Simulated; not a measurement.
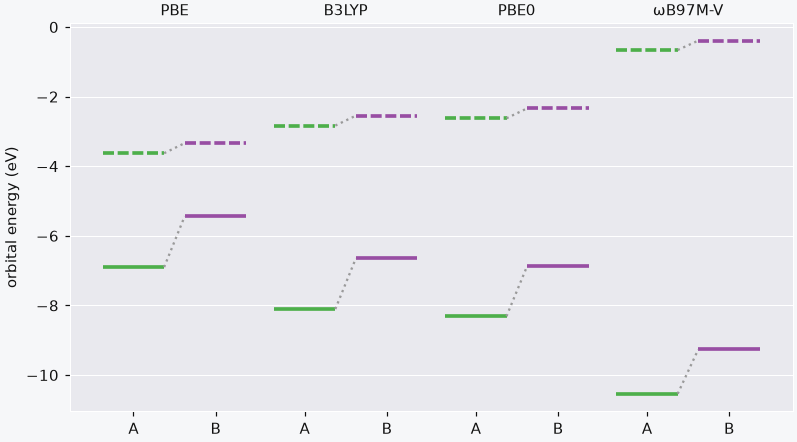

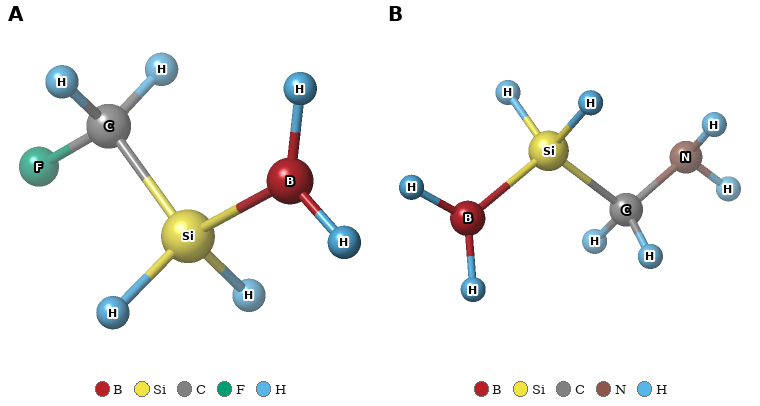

One change: A, CH₆BFSi (SMILES B[SiH2]CF), becomes B, CH₈BNSi (SMILES B[SiH2]CN). F on C is replaced by NH₂. HOMO (solid) and LUMO (dashed) computed in def2-TZVPP at PBE0-D4/def2-TZVP geometries, both minima by their frequencies, gas phase.

Q: What does the change do to HOMO and LUMO?

A: PBE: the HOMO rises by 1.46 eV, the LUMO rises by 0.29 eV, and the separation goes from 3.27 to 2.10 eV. B3LYP: the HOMO rises by 1.46 eV, the LUMO rises by 0.29 eV, and the separation goes from 5.27 to 4.10 eV. PBE0: the HOMO rises by 1.44 eV, the LUMO rises by 0.28 eV, and the separation goes from 5.69 to 4.54 eV. ωB97M-V: the HOMO rises by 1.27 eV, the LUMO rises by 0.27 eV, and the separation goes from 9.88 to 8.88 eV.

Q: Do the functionals agree on the effect?

A: They agree on the direction for both levels; the HOMO shift lies between 1.27 and 1.46 eV and the LUMO shift between 0.27 and 0.29 eV, while the separations themselves differ by up to 6.8 eV between functionals.

Caveats: one conformer of each flexible molecule.
